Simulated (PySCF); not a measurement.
Run report: C3H11Si2, geometry relaxation

C3H11Si2, multiplicity 2, computed with PBE0-D3(BJ)/def2-SVP geometry optimisation, gas phase (PySCF 2.14.0).

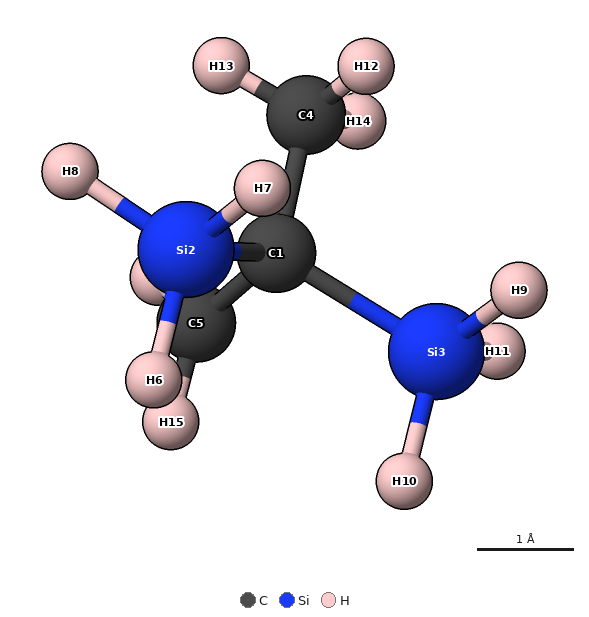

Figure 1. The starting structure (ball-and-stick view, seen at a tilt; atoms are numbered from 1 in the order of the input). Bond lengths as drawn: C–C 1.45 to 1.55 Å, C–H 1.04 to 1.12 Å, C–Si 1.90 to 1.97 Å and H–Si 1.44 to 1.48 Å.

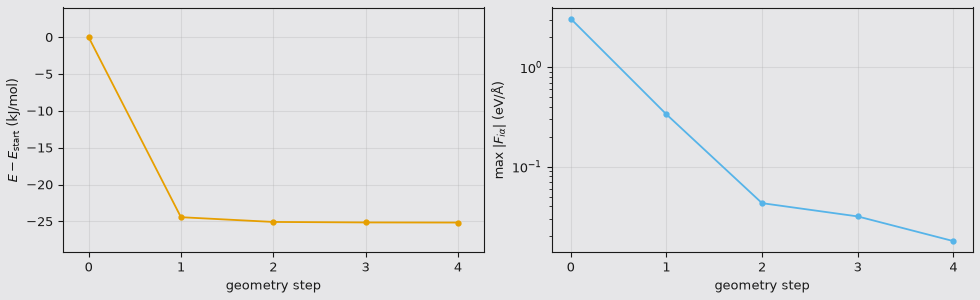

Figure 2. Progress of the relaxation, step by step (steps are counted from 0).

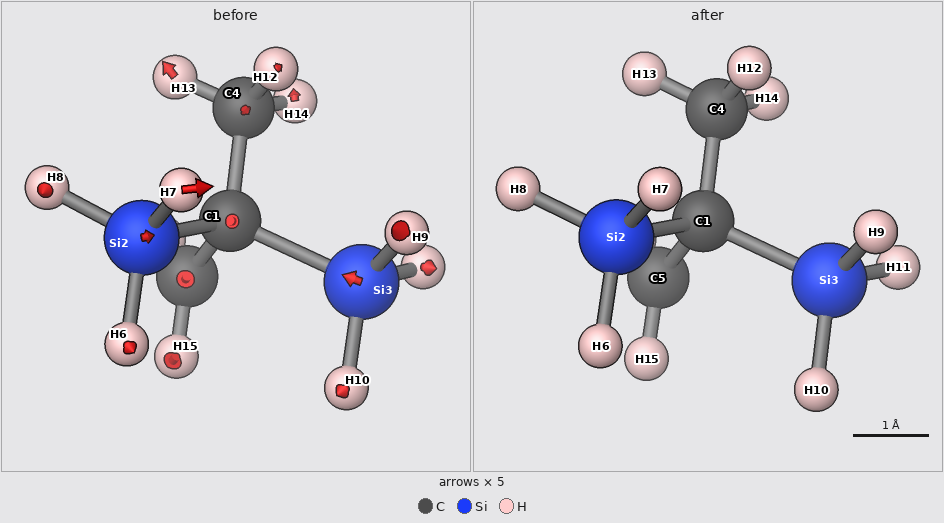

Figure 3. Before (left) and after (right) the relaxation, at one scale (ball-and-stick view, seen at a tilt). The red arrows give the displacements, magnified 5 times. Over 4 geometry steps the energy falls by 25.2 kJ/mol. The largest force component goes from 3.1 to 0.018 eV/Å. The atom that moves furthest after the best rigid fit is H7 (0.089 Å). Largest moves by element: H 0.089 Å, C 0.067 Å, Si 0.059 Å. Among the contacts that change: C4–H13 1.038 → 1.103 Å, C1–Si3 1.968 → 1.907 Å, Si3–H9 1.445 → 1.498 Å, Si2–H6 1.454 → 1.494 Å. Among the angles that change: H12–C4–H13 111.1° → 107.6°, Si2–C1–Si3 111.5° → 108.9°, H9–Si3–H10 111.4° → 108.8°. (Atoms are counted from 1 in the order of the input.)

The input that produced these results follows, with the program's output.

The input:
```
{"job": {"xc": "PBE0", "basis": "def2-SVP", "d3": "d3bj", "grid": 2, "kind": "geom", "shake": 0.01}, "charge": 0, "multiplicity": 2}
C      0.035596     0.069325     0.178153
Si     0.888435    -1.570198    -0.263128
Si    -1.532046     0.398182    -0.964926
C      1.029581     1.259304     0.061083
C     -0.475463    -0.088390     1.521676
H     -0.051618    -2.661507    -0.067791
H      1.371124    -1.563969    -1.650982
H      2.056187    -1.695078     0.632671
H     -1.097982     0.501186    -2.338929
H     -2.462108    -0.703224    -0.784910
H     -2.132824     1.659420    -0.528978
H      1.383084     1.352611    -0.944107
H      1.816705     1.123113     0.723376
H      0.498341     2.199491     0.343157
H     -1.214075    -0.839668     1.758071
H     -0.124390     0.548086     2.347708
```

The first line tells a small driver script what to run in PySCF; the rest is the geometry in Å.

Run as:
```bash
OMP_NUM_THREADS=1 python <driver script> task.json out
```

What the program printed:
```
step   0  E = -699.18997313  max force = 0.060102
step   1  E = -699.19927968  max force = 0.006563
step   2  E = -699.19952540  max force = 0.000839
step   3  E = -699.19955079  max force = 0.000616
step   4  E = -699.19955695  max force = 0.000347
optimisation converged
```

Trajectory as extended XYZ (Å, eV, eV/Å), 5 frames, from step=0 to step=4:
```
16
Properties=species:S:1:pos:R:3:forces:R:3 step=0 energy=-19025.92826
C     0.0356    0.0693    0.1782   -0.1185   0.7271  -1.1296
Si    0.8884   -1.5702   -0.2631    0.0800   0.7697   0.0983
Si   -1.5320    0.3982   -0.9649    1.3575  -0.1869   1.1895
C     1.0296    1.2593    0.0611   -3.0906   0.0656  -0.5026
C    -0.4755   -0.0884    1.5217    0.0009   0.3433   1.0841
H    -0.0516   -2.6615   -0.0678   -0.4416  -0.6546   0.0984
H     1.3711   -1.5640   -1.6510    0.1565  -0.0589  -0.5508
H     2.0562   -1.6951    0.6327    0.2629  -0.1543   0.2203
H    -1.0980    0.5012   -2.3389    0.1795   0.0634  -1.0476
H    -2.4621   -0.7032   -0.7849   -0.5670  -0.5766   0.0157
H    -2.1328    1.6594   -0.5290   -0.2863   0.4989   0.1419
H     1.3831    1.3526   -0.9441    0.5329   0.2149  -0.9732
H     1.8167    1.1231    0.7234    2.0517  -0.2713   1.5174
H     0.4983    2.1995    0.3432    0.3055  -0.2851  -0.1507
H    -1.2141   -0.8397    1.7581   -0.3511  -0.3845   0.1445
H    -0.1244    0.5481    2.3477   -0.0723  -0.1107  -0.1557
16
Properties=species:S:1:pos:R:3:forces:R:3 step=1 energy=-19026.18150
C     0.0136    0.0974    0.1681    0.1310  -0.1294   0.1805
Si    0.8951   -1.5341   -0.2788    0.0631  -0.1155   0.0238
Si   -1.4642    0.3420   -0.9846   -0.3375   0.1600  -0.1236
C     0.9871    1.2727    0.0475    0.1003  -0.0385  -0.1598
C    -0.5154   -0.0664    1.5429   -0.0691  -0.1219  -0.0965
H    -0.0343   -2.6893   -0.0909   -0.0259   0.0164  -0.0119
H     1.3722   -1.5379   -1.7011   -0.0094   0.0381   0.0299
H     2.0711   -1.7177    0.6295   -0.0083   0.0308  -0.0308
H    -1.0605    0.4283   -2.4222    0.0841  -0.0092  -0.0192
H    -2.4424   -0.7793   -0.8477    0.0264  -0.0293   0.0392
H    -2.1421    1.6230   -0.6071   -0.0015  -0.0203  -0.0229
H     1.3936    1.3781   -0.9719   -0.0416   0.0034   0.0263
H     1.8415    1.1445    0.7274    0.0966  -0.0090   0.0837
H     0.4984    2.2197    0.3143   -0.0702   0.1302   0.0167
H    -1.2527   -0.8410    1.7764    0.0281   0.0261  -0.0043
H    -0.1554    0.5602    2.3597    0.0339   0.0680   0.0688
16
Properties=species:S:1:pos:R:3:forces:R:3 step=2 energy=-19026.18819
C     0.0146    0.0951    0.1738   -0.0019  -0.0156   0.0431
Si    0.8952   -1.5379   -0.2767   -0.0126  -0.0249  -0.0044
Si   -1.4761    0.3476   -0.9885   -0.0363   0.0345  -0.0157
C     0.9924    1.2722    0.0484   -0.0158  -0.0052  -0.0232
C    -0.5145   -0.0714    1.5476    0.0201   0.0188  -0.0078
H    -0.0394   -2.6900   -0.0957   -0.0057   0.0074  -0.0062
H     1.3682   -1.5249   -1.6985    0.0067   0.0097  -0.0001
H     2.0739   -1.7198    0.6256    0.0026   0.0124  -0.0069
H    -1.0457    0.4238   -2.4212    0.0268  -0.0039   0.0071
H    -2.4447   -0.7818   -0.8451    0.0154  -0.0053   0.0171
H    -2.1600    1.6280   -0.6250    0.0080  -0.0116  -0.0036
H     1.3914    1.3752   -0.9731   -0.0157  -0.0015  -0.0005
H     1.8520    1.1462    0.7273    0.0092  -0.0030   0.0176
H     0.5022    2.2244    0.3138    0.0041  -0.0083  -0.0050
H    -1.2507   -0.8448    1.7836    0.0041  -0.0046  -0.0096
H    -0.1531    0.5586    2.3653   -0.0089   0.0013  -0.0018
16
Properties=species:S:1:pos:R:3:forces:R:3 step=3 energy=-19026.18888
C     0.0139    0.0949    0.1776   -0.0069   0.0100   0.0317
Si    0.8924   -1.5377   -0.2780   -0.0130  -0.0018  -0.0111
Si   -1.4755    0.3486   -0.9869    0.0105  -0.0057  -0.0056
C     0.9916    1.2708    0.0481    0.0009  -0.0002  -0.0010
C    -0.5142   -0.0702    1.5510    0.0070   0.0006  -0.0137
H    -0.0442   -2.6886   -0.1013    0.0006   0.0011  -0.0030
H     1.3645   -1.5163   -1.6999    0.0045   0.0014  -0.0007
H     2.0730   -1.7194    0.6213    0.0035   0.0007  -0.0002
H    -1.0314    0.4182   -2.4160    0.0018  -0.0008   0.0046
H    -2.4394   -0.7840   -0.8386   -0.0005   0.0013   0.0010
H    -2.1603    1.6293   -0.6304    0.0005   0.0004  -0.0011
H     1.3857    1.3712   -0.9753    0.0016   0.0031  -0.0030
H     1.8533    1.1458    0.7258   -0.0057   0.0034  -0.0050
H     0.5023    2.2237    0.3124    0.0067  -0.0078  -0.0009
H    -1.2489   -0.8466    1.7815   -0.0015  -0.0023   0.0180
H    -0.1570    0.5606    2.3701   -0.0097  -0.0034  -0.0099
16
Properties=species:S:1:pos:R:3:forces:R:3 step=4 energy=-19026.18905
C     0.0129    0.0943    0.1805   -0.0179  -0.0064   0.0140
Si    0.8903   -1.5374   -0.2803   -0.0043   0.0063  -0.0103
Si   -1.4742    0.3480   -0.9866    0.0169  -0.0163  -0.0014
C     0.9909    1.2697    0.0487    0.0047  -0.0030   0.0089
C    -0.5151   -0.0704    1.5536    0.0141   0.0148   0.0102
H    -0.0469   -2.6884   -0.1086    0.0019  -0.0019  -0.0006
H     1.3632   -1.5094   -1.7020    0.0012  -0.0011   0.0007
H     2.0718   -1.7211    0.6174    0.0009  -0.0045   0.0018
H    -1.0223    0.4141   -2.4133   -0.0073   0.0006  -0.0009
H    -2.4371   -0.7851   -0.8373   -0.0059   0.0034  -0.0049
H    -2.1594    1.6293   -0.6348   -0.0026   0.0048  -0.0005
H     1.3827    1.3695   -0.9756    0.0036   0.0004  -0.0014
H     1.8536    1.1453    0.7253   -0.0054   0.0020  -0.0082
H     0.5025    2.2228    0.3130    0.0009   0.0008   0.0024
H    -1.2482   -0.8460    1.7923    0.0036  -0.0053  -0.0131
H    -0.1590    0.5650    2.3692   -0.0045   0.0055   0.0033
```

Key numbers:

- outcome: converged
- total energy: −699.199557 hartree
- ⟨S²⟩: 0.755
- dipole moment: 0.72 D
- point group: C1
- hardware: 1 CPU thread, shared host
- wall time: 49 s
- peak memory: 0.78 GiB

Hardware: one thread of Intel Xeon 6975P-C. The machine was shared with other jobs.
